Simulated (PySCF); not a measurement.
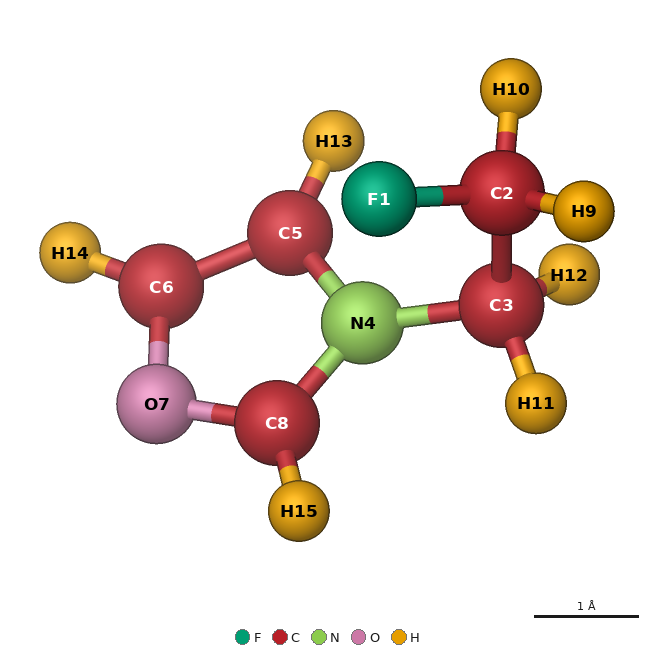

Atoms carry their numbers in the input. Charge +1, singlet. Geometry: an image of a reaction path computed with GFN2-xTB, not a minimum.

What are the angles F1–C2–C3, F1–C2–H9, C2–C3–N4, C2–C3–H12, C3–C2–H10, C3–N4–C5, N4–C3–H11, N4–C5–C6, N4–C5–H13, N4–C8–O7, N4–C8–H15, O7–C6–H14?

```json
{"angle": "F1–C2–C3", "degrees": "108.2"}
{"angle": "F1–C2–H9", "degrees": "107.5"}
{"angle": "C2–C3–N4", "degrees": "109.2"}
{"angle": "C2–C3–H12", "degrees": "109.8"}
{"angle": "C3–C2–H10", "degrees": "112.4"}
{"angle": "C3–N4–C5", "degrees": "126.7"}
{"angle": "N4–C3–H11", "degrees": "108.0"}
{"angle": "N4–C5–C6", "degrees": "105.9"}
{"angle": "N4–C5–H13", "degrees": "123.3"}
{"angle": "N4–C8–O7", "degrees": "110.9"}
{"angle": "N4–C8–H15", "degrees": "127.3"}
{"angle": "O7–C6–H14", "degrees": "119.0"}
```

Time and hardware: the PBE0/pcSseg-1 NMR shielding run behind this (15 atoms in its input) took 18 s of wall time on one thread of Intel Xeon Platinum 8581C, with a peak memory of 0.79 GiB. The host was shared with other jobs.
